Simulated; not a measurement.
# SiB5: a trial structure relaxed, part 2 of 2

Where does this trial cell of SiB5 go when cell and atoms are let free?

DFT PBE, scalar-relativistic, plane waves, PAW. Earlier steps stand in the parts before.

### 4 Another rough relaxation

The end of the coarse run is made exact in the group found at a tolerance of 0.06 Å and reduced to its primitive cell.

File input.yaml:

```yaml
crystal:
  lattice:
    - [4.0724094603, 0.0, 0.0]
    - [-2.0362047302, 3.5268100473, 0.0]
    - [0.0, 0.0, 3.5711299805]
  atoms:
    - { symbol: Si, position: [0.0, 0.0, 0.5] }
    - { symbol: B, position: [0.3333333333, 0.6666666667, 0.2532668436] }
    - { symbol: B, position: [0.3333333333, 0.6666666667, 0.7467331564] }
    - { symbol: B, position: [0.6666666667, 0.3333333333, 0.7467331564] }
    - { symbol: B, position: [0.6666666667, 0.3333333333, 0.2532668436] }
    - { symbol: B, position: [0.0, 0.0, 0.0] }
basis:
  ecutwfc: 420
kpoints:
  mp_grid: { grid: [6, 6, 6] }
hamiltonian:
  xc: pbe
scf:
  occupations: { method: gaussian, width: 0.1 }
  lower_state_search: "off"
output:
  forces: true
  stress: true
  eigenvalues: true
relax:
  adjacent_minimum: "off"
  f_tol: 0.04
  max_steps: 70
  cell: { stress_tol: 0.4 }
```

Launch:

```
$ dft run input.yaml --threads 1 --pin off --max-ram 2560MiB --backend cpu --events-out ev --progress --plain --runs-dir out
```

Output (excerpt; [...] marks lines left out):

```text
[...]
relax step  10: F+E_penalty+E_count = -1407.03558526 eV  Δ(F+E_penalty+E_count) = -4.427e-4 eV  max|allowed force component| = 1.338e-2 eV/Å  Δτ_max = 0.0000 Å  P = +0.055 GPa  Ω = 59.157 Å³  stress off target by 1.72e-1 GPa  SCF on the basis re-selected at this cell (its energy is not [...]
SCF converged after 7 iterations
Free energy (F): -1407.035585 eV
[...]
E sigma→0 (E₀):  -1407.032186 eV
Entropy (-TS):   -0.006798 eV (-1.133 meV/atom)
Fermi energy:    8.243412 eV
[...]
--- Forces (eV/Å), atoms counted from 1 ---
  atom   1  Si    -0.00000000    -0.00000000     0.00000000
  atom   2  B      0.00000000     0.00000000    -0.01338299
  atom   3  B      0.00000000     0.00000000     0.01338299
  atom   4  B      0.00000000    -0.00000000     0.01338299
  atom   5  B     -0.00000000    -0.00000000    -0.01338299
[...]
--- Relaxed structure (8 steps of the walk, 8 accepted, 2 SCFs on fresh bases) ---
  F+E_penalty+E_count = -1407.03558526 eV   max|allowed force component| = 1.338e-2 eV/Å   (the final SCF, on the basis selected at the relaxed cell)
  cell:  # Å, volume = 59.1565 Å³
    - [4.4642005017883575, 3.1644700173390685e-11, 0.0]
    - [-2.232100250921584, 3.8661110421201337, 0.0]
    - [0.0, 0.0, 3.4275566010842415]
  atoms:
    - { symbol: Si, position: [-9.920959940885894e-35, 1.135776166115244e-34, 0.5] }
    - { symbol: B, position: [0.3333333333333333, 0.6666666666666666, 0.25198404672671915] }
    - { symbol: B, position: [0.3333333333333333, 0.6666666666666666, 0.7480159532732811] }
    - { symbol: B, position: [0.6666666666666666, 0.33333333333333337, 0.7480159532732811] }
    - { symbol: B, position: [0.6666666666666666, 0.33333333333333337, 0.25198404672671915] }
    - { symbol: B, position: [-4.232201116891221e-34, -4.359180978062648e-34, -4.0480265477341654e-20] }
```

Wall time 14 s (1 thread of Arm Neoverse V2, shared host); peak memory 0.32 GiB.

### 5 Relaxation on the finer mesh

The end of the coarse run is made exact in the group found at a tolerance of 0.06 Å and reduced to its primitive cell.

File input.yaml:

```yaml
crystal:
  lattice:
    - [4.4642005018, 0.0, 0.0]
    - [-2.2321002509, 3.8661110421, 0.0]
    - [0.0, 0.0, 3.4275566011]
  atoms:
    - { symbol: Si, position: [0.0, 0.0, 0.5] }
    - { symbol: B, position: [0.3333333333, 0.6666666667, 0.2519840467] }
    - { symbol: B, position: [0.3333333333, 0.6666666667, 0.7480159533] }
    - { symbol: B, position: [0.6666666667, 0.3333333333, 0.7480159533] }
    - { symbol: B, position: [0.6666666667, 0.3333333333, 0.2519840467] }
    - { symbol: B, position: [0.0, 0.0, 0.0] }
basis:
  ecutwfc: 420
kpoints:
  mp_grid: { grid: [12, 12, 12] }
hamiltonian:
  xc: pbe
scf:
  occupations: { method: gaussian, width: 0.1 }
output:
  forces: true
  stress: true
  eigenvalues: true
  write_density: true
  write_potential: true
  elf: true
  volumetric_format: npy
relax:
  adjacent_minimum: "off"
  f_tol: 0.01
  max_steps: 80
  cell: { stress_tol: 0.05 }
```

Launch:

```
$ dft run input.yaml --threads 1 --pin off --max-ram 2560MiB --backend cpu --events-out ev --progress --plain --runs-dir out
```

Output (excerpt; [...] marks lines left out):

```text
Warning: RAYON_NUM_THREADS=1 ignored (pool sized by the plan → 1); use --threads N
[...]
[... 4 set-up lines as earlier in the session ...]
[...]
Crystal: 6 atoms, lattice volume = 59.157 Å³
Basis set: ecut = 420 eV, 1169 PW (Γ), exchange–correlation on 60×60×48 points (8 copies of the dense FFT grid, shifted against one another)
Bands: 16, of which v1, the nominal top of the filled ones, is band 10 counted from 1 (9 counted from 0)
[... 1 set-up line as earlier in the session ...]
Space group: P6/mmm (ITA 191), of the structure as read, at distance tolerance 3.9e-5 Å
k-points: 133 of 1728
[...]
SCF iter   1: F=—  HF=-1407.030010 eV  |F-HF|=—  |Δ(HF+E_count)|=         —  Δρ=7.80e-3  dr2=3.90e-2  ethr=1.77e-3  ⟨swp⟩=5.2  Hψ=12240  notcnv=0
[...]
--- Relaxed structure (3 steps of the walk, 3 accepted, 1 SCFs on fresh bases) ---
  F+E_penalty+E_count = -1407.02091000 eV   max|allowed force component| = 1.743e-3 eV/Å   (the final SCF, on the basis selected at the relaxed cell)
  cell:  # Å, volume = 58.9611 Å³
    - [4.456030245438207, 0.0, 0.0]
    - [-2.2280151227191034, 3.859035392581295, -3.821881828433403e-33]
    - [0.0, -3.388344552689704e-33, 3.4287706093293773]
  atoms:
    - { symbol: Si, position: [-4.515521418238044e-35, 7.95667292559e-36, 0.4999999999999999] }
    - { symbol: B, position: [0.3333333333333333, 0.6666666666666666, 0.2510906442958342] }
    - { symbol: B, position: [0.3333333333333333, 0.6666666666666666, 0.7489093557041657] }
    - { symbol: B, position: [0.6666666666666666, 0.3333333333333333, 0.7489093557041657] }
    - { symbol: B, position: [0.6666666666666666, 0.3333333333333333, 0.2510906442958342] }
    - { symbol: B, position: [-5.242000250574524e-35, -6.572903721139627e-36, -1.0543975380183393e-20] }
```

Wall time 30 s (1 thread of Arm Neoverse V2, shared host); peak memory 0.4 GiB.

Step by step:

| step | E - E(step 1) (eV/cell) | largest force component (eV/Å) | pressure (GPa) | volume (Å³) |
| --- | --- | --- | --- | --- |
| 1 | 0.0000 | 0.1309 | -0.08 | 59.16 |
| 2 | -0.0010 | 0.0719 | 0.06 | 58.97 |
| 3 | -0.0012 | 0.0018 | -0.01 | 58.96 |
| 4 | -0.0010 | 0.0017 | -0.01 | 58.96 |

Step 1 is the start. Step 4 repeats the geometry before it on a plane-wave basis chosen anew for that cell, so its energy need not be comparable with the rows above.

|  | before | after | change |
| --- | --- | --- | --- |
| a (Å) | 4.464 | 4.456 | -0.2 % |
| b (Å) | 4.464 | 4.456 | -0.2 % |
| c (Å) | 3.428 | 3.429 | 0.0 % |
| volume (Å³/atom) | 9.86 | 9.83 | -0.3 % |
| shortest distance (Å) | 1.700 | 1.707 | +0.4 % |
| space group (0.01 Å) | P6/mmm | P6/mmm | same |

The run keeps the 24 symmetry operations of the start, so it could not have lowered the symmetry.

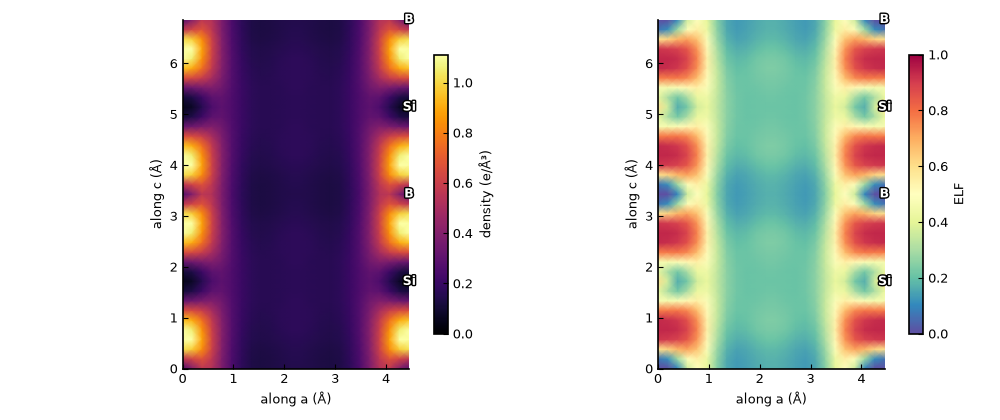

Density (left) and ELF (right) in a lattice plane of the grid's cell (edges 4.46 and 3.43 Å, at 0.000 of the third edge), which holds Si and B. Only atoms in the plane are labelled. Both are smooth fields of the valence electrons: close to the nuclei they are not physical.

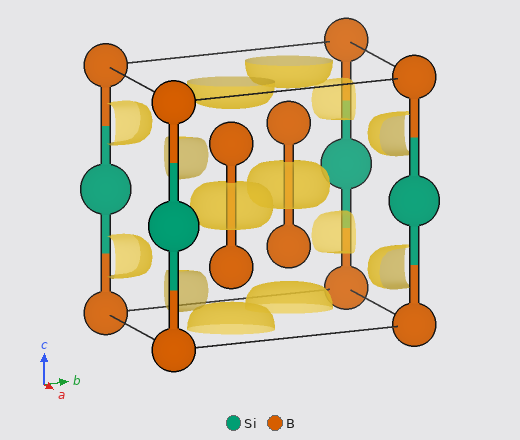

Surface of ELF = 0.85, drawn in one cell.

Outside the cores ELF peaks at 0.98 on the B–B line, 0.9 Å from B; 0.94 on the B–Si line, 0.8 Å from B.

### 6 Summary of results

The summary covers parts 1 to 2. Changes of volume or cell count from the first structure of part 1.

| quantity | value |
| --- | --- |
| symmetry at the end (tolerance 0.05 Å) | space group P6/mmm (No. 191) |
| conventional cell | a = 4.456 Å, b = 4.456 Å, c = 3.429 Å, α = 90.00°, β = 90.00°, γ = 120.00° |
| volume | 9.83 Å³/atom |
| energy over the elements | +1.39 eV/atom |
| gap on the mesh | none (metal) |

The space group P6/mmm (No. 191) is kept, and the volume per atom shrinks by 6.8 % from the first guess. The formation energy is positive, so the separate elements lie lower. No finished test with a distortion of lower symmetry is shown, so the end may be a saddle point.
